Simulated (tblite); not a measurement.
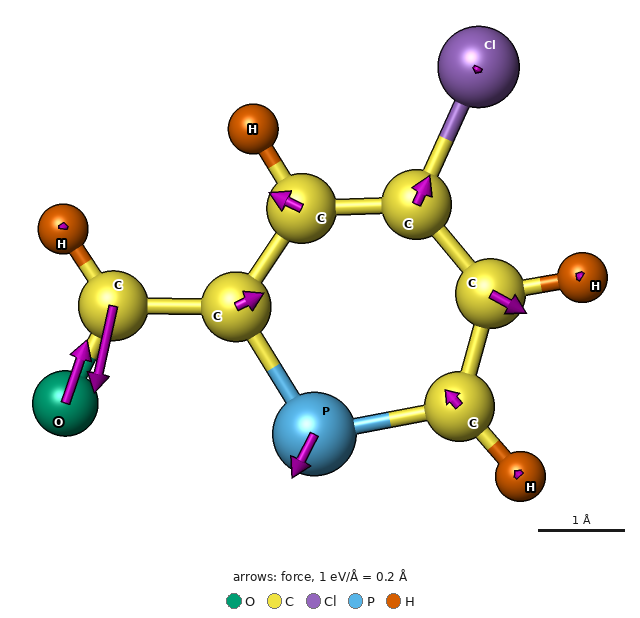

Starting geometry of C$_{6}$H$_{4}$ClOP with the computed forces as purple arrows. A ball-and-stick model, seen face on.

Level of theory: tblite, GFN2-xTB geometry optimisation, gas phase. 

**What follows when this structure is relaxed?**

It isn't relaxed: the largest force vector, on a C atom, is 5.34 eV/Å. The final displacements follow the starting forces only in part (cosine between the two patterns 0.49). After 16 geometry steps the energy has fallen by 70.5 kJ/mol. The largest move after the best rigid fit is that of an H atom, 0.15 Å. Largest moves by element: H 0.15 Å, P 0.15 Å, C 0.13 Å, O 0.04 Å, Cl 0.03 Å. Among the contacts that change: C–O 1.282 → 1.206 Å, C–Cl 1.777 → 1.733 Å, C–C 1.362 → 1.392 Å, C–C 1.351 → 1.382 Å. Among the angles between lasting bonds that change: C–P–C 110.8° → 98.7°, C–C–P 114.6° → 126.0°, C–C–P 116.3° → 126.6°.
